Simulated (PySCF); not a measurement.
**C$_{5}$H$_{13}$NOSi$_{2}$: density, localisation and related maps**

Input file:

```
{"job": {"kind": "nmr", "xc": "PBE0", "basis": "pcSseg-1"}, "charge": 0, "multiplicity": 1}
C     -3.328986     1.076051    -1.051118
C     -2.422345     0.380598    -0.066731
O     -2.571672     0.413271     1.140112
N     -1.384503    -0.313187    -0.563071
Si    -0.431003    -1.076545     0.703837
C      1.131835    -1.799398    -0.139448
Si     2.247634    -0.467298     0.670607
C      2.940980     0.799285    -0.563093
C      0.700769     0.150243     1.630593
H     -3.729780     0.354944    -1.760691
H     -4.146190     1.555868    -0.520788
H     -2.765863     1.827917    -1.601234
H     -1.236641    -0.366861    -1.556771
H     -1.280815    -2.024273     1.414486
H      1.138734    -1.834438    -1.224853
H      1.351671    -2.804391     0.204142
H      3.323443    -0.996715     1.520572
H      3.680989     0.346209    -1.215123
H      2.153261     1.210138    -1.187544
H      3.421023     1.625191    -0.047985
H      0.448883     1.200466     1.515300
H      0.748164    -0.039257     2.697953
```

Launched as:

```sh
OMP_NUM_THREADS=1 python probes_run.py task.json out
```

Geometry: GFN2-xTB.

All numbers below come from PySCF 2.14.0, PBE0/pcSseg-1, SCF density, gas phase, non-relativistic.

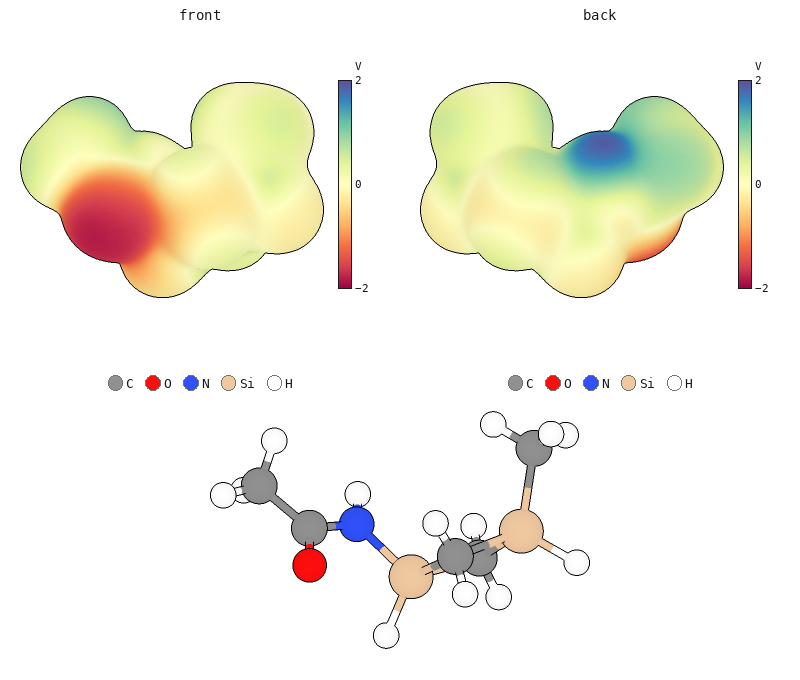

Figure 1. The electrostatic potential painted on the density surface at 0.001 e/bohr³, seen from the front and from behind; the colour scale runs from red (negative) to blue (positive). The bare structure is drawn below in the same view.

### Which sites attract a positive test charge, and which a negative one?

A positive charge is drawn to the negative regions and a negative charge to the positive ones. The most negative region (about −1.8 V) lies over O3, the most positive (about +1.8 V) over H13. O3 is a likely acceptor of a hydrogen bond.

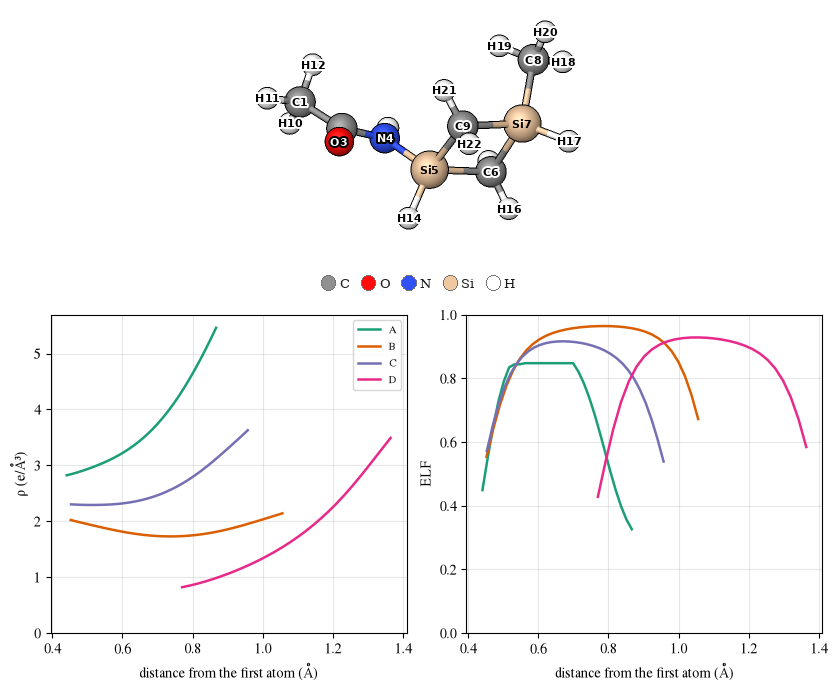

Figure 2. Total electron density and electron localisation function along straight lines between neighbouring atoms. The curves leave out the atomic cores. The structure is drawn too.

### Which curve belongs to which contact (C–C, C–N, C–O and Si–N)? The first atom named is at distance zero.

Curve A: C–O (1.22 Å): ρ at the midpoint is about 3.3 e/Å³; the ELF peaks at about 0.85 between the atoms (a short, multiple covalent bond). Curve B: C–C (1.51 Å): ρ is about 1.7 e/Å³ halfway; the ELF peaks at about 0.95 between the atoms: a covalent bond. Curve C: C–N (1.34 Å): ρ at the midpoint is about 2.4 e/Å³; the ELF peaks at about 0.90 between the atoms; a covalent bond. Curve D: Si–N (1.76 Å): the density is about 1 e/Å³ at the midpoint; the ELF peaks at about 0.95 between the atoms; a shared but strongly polarised pair.

The PBE0/pcSseg-1 NMR shielding run behind this (22 atoms in its input) needed 2 min (wall time) on one thread of Arm Neoverse N1, with a peak memory of 1.1 GiB. The host was shared with other jobs, which can slow a run.
